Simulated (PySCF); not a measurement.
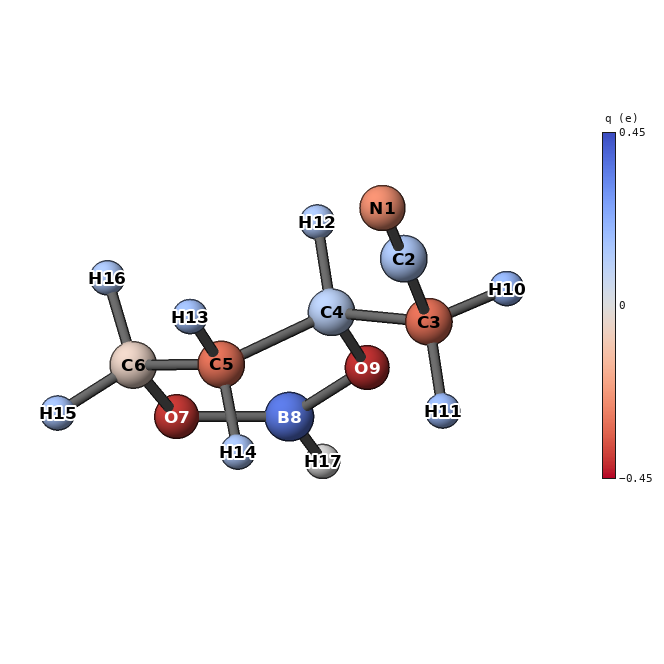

Atoms are coloured by their IAO charges. The computed structure is the end point of a GFN2-xTB optimisation. No frequency run is at hand to confirm it as a minimum. Level of theory: PBE0/pcSseg-1, gas phase (PySCF 2.14.0).

Give the IAO charges atom by atom.

```
atom  value (e)
  N1      −0.25
  C2       0.14
  C3      −0.30
  C4       0.10
  C5      −0.30
  C6      −0.05
  O7      −0.40
  B8       0.35
  O9      −0.41
 H10       0.19
 H11       0.18
 H12       0.14
 H13       0.16
 H14       0.14
 H15       0.16
 H16       0.14
 H17       0.00
```

The geometry is semi-empirical. Around B such bond lengths and angles can be off by a tenth of an ångström or more and by several degrees, and values that hang on the shape move with them.

Timing: the PBE0/pcSseg-1 NMR shielding run behind this (17 atoms in its input) took 58 s of wall time on one thread of Arm Neoverse N1, with a peak memory of 0.78 GiB. The host was shared, so the time is rough.
